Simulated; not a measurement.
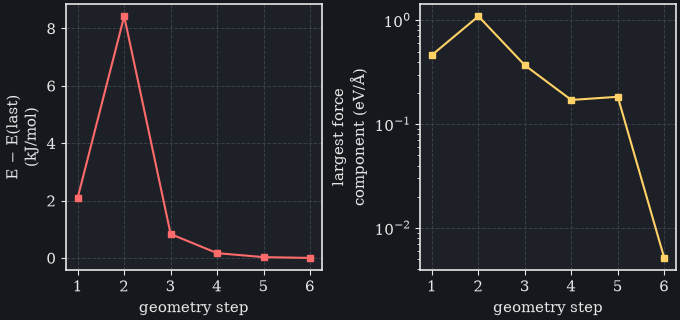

History of a geometry optimisation. AlF2H2N; RKS PBE0-D4/def2-TZVP.

The optimisation met its thresholds at geometry 6, counting the start as the first. The energy fell by about 2.1 kJ/mol from the first step to the last, with a rise at step 2. The largest force on an atom goes from about 0.46 eV/Å at the start to 5 × 10⁻³ eV/Å at the end, with a peak of 1.1 eV/Å at step 2.

Timing: the PBE0-D4/def2-TZVP relaxation behind this (6 atoms in its input) took 18 s of wall time on 2 threads of Intel Xeon Platinum 8488C. The host was shared, and the program was a development build.
